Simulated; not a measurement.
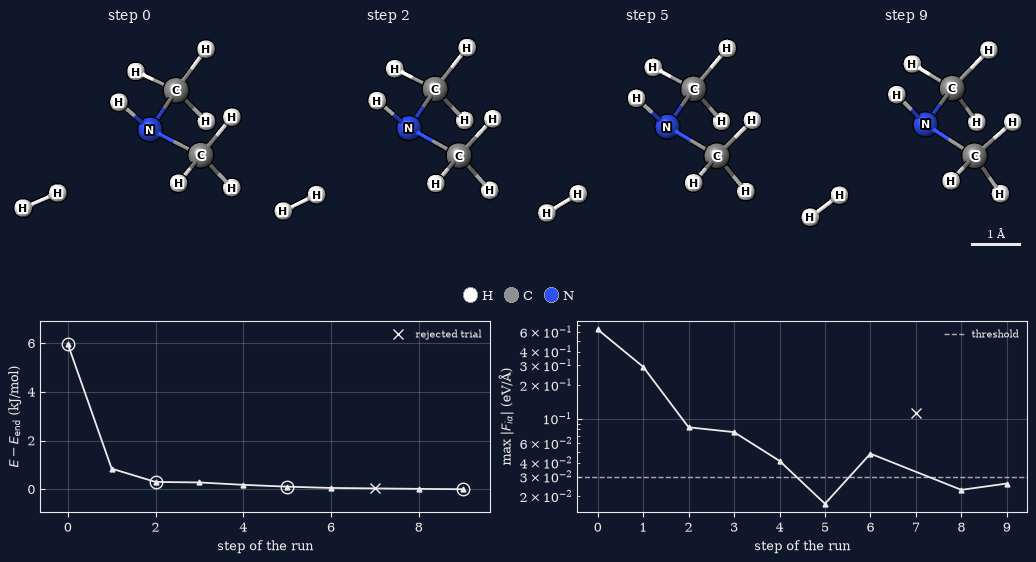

Frames of a relaxation of C2H9N (coarse preliminary run), marked on the history of the run. A ball-and-stick model, seen from a free direction.

Computed with an electronic-structure code, RKS PBE-D4/def2-SVP. Settings: force threshold 0.03 eV/Å; at most 250 steps.

**What happens along the run?**

Over 8 accepted moves (9 points after the start) the energy falls by 5.97 kJ/mol. Largest force component: 0.63 eV/Å at the start, 0.026 eV/Å at the end. The line search rejected the trial step at point 7 of the run, counted from 0. The forces were under the threshold at step 5 (counted from 0), but the run went on from there. An H atom moves most after the best rigid fit: 0.29 Å. By element the largest moves are H 0.29 Å, N 0.12 Å, C 0.07 Å. Among the contacts that change: C–H 1.101 → 1.123 Å, C–H 1.088 → 1.109 Å, H–N 1.017 → 1.027 Å, H–H 0.783 → 0.778 Å. From step 0 to 2: an H atom moves most (0.07 Å), energy −5.67 kJ/mol. From step 2 to 5: an H atom moves most (0.10 Å), energy −0.19 kJ/mol. From step 5 to 9: an H atom moves most (0.13 Å), energy −0.11 kJ/mol.

Limits of the set-up: the start holds two separate molecules, 2.4 Å apart at their closest, whose relative position is a soft coordinate.

A run of the calculation behind this (12 atoms in its input) needed 6.5 s of wall time on 4 threads of Arm Neoverse V2. Command: `dft run in.yaml --threads 4 --pin off --events-out ev --progress --plain --max-ram 9574MiB`. The host was shared with other jobs. The program was a development build.
